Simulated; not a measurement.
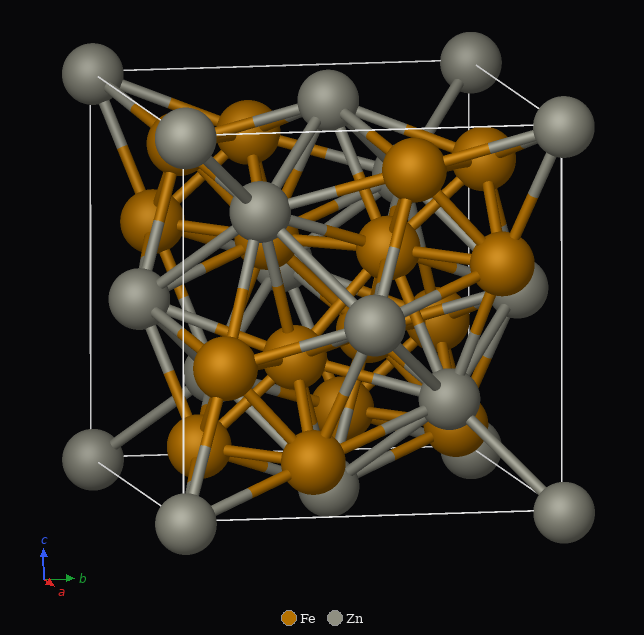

Crystal structure, ball-and-stick style, seen slightly off an axis. Thin lines show the drawn cell (a repeat of the simulation cell), with boundary atoms drawn in all their periodic places. Cell: a = 6.73 Å, b = 6.79 Å, c = 6.81 Å, α = 90.74°, β = 90.15°, γ = 90.31°.

The geometry is that of a generated cell, made by substituting some atoms of a known structure, with the atoms shaken, without relaxation. An electronic-structure calculation with the program was run on it.

Describe the arrangement of the atoms.

The solid is ZnFe₂. The space group is P1: only translations remain. It is a distorted form of a face-centred cubic structure, space group Fd-3m (No. 227) within 0.45 Å: cubic Laves phase (C15, MgCu₂ type). Cell content 8 Zn, 16 Fe; Z = 8.

Setup: DFT, PAW plane waves, PBE, spin-orbit; E_cut = 420 eV, k-points about 0.32 Å⁻¹ apart, cold smearing of 0.022 eV, spinor wavefunctions.

Which atoms carry magnetic moments in this run, and how do they order?

The state reached is ferromagnetic. Sizes: Fe 1.9 to 2.0 μB; net moment 7.8 μB in the run's cell of 6 atoms.

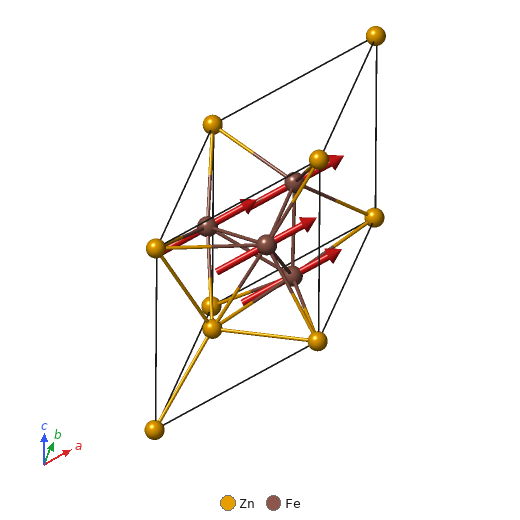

Site moments above 0.25 μB as arrows, small induced ones on non-metal atoms left out (red along the largest or up, blue against, purple across). The run's cell of 6 atoms is drawn, so axes and origin can differ from the first picture.

Metal or not?

A metal: bands cross the Fermi level.

Give the Bader charge of each element.

Zn +0.22 e; Fe -0.11 e.

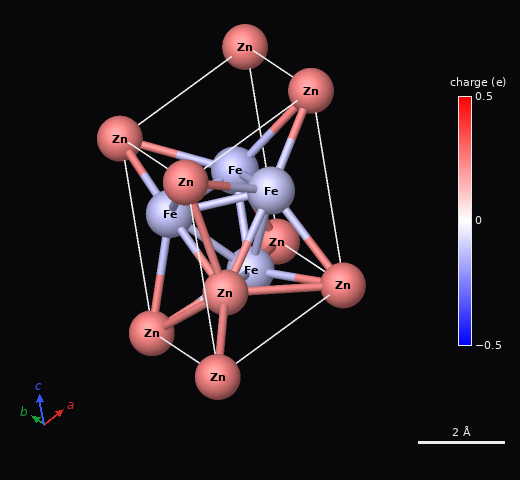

The atoms coloured by those charges. The run's cell of 6 atoms is drawn, so axes and origin can differ from the first picture.

Can this geometry be taken as optimised?

No. The largest force is 1.80 eV/Å, on Fe. The pressure is -1.7 GPa, so the cell would contract.

Run time: the run behind this (6 atoms in its input) needed 3.3 min on 2 threads (processor not recorded). The program was a development build.
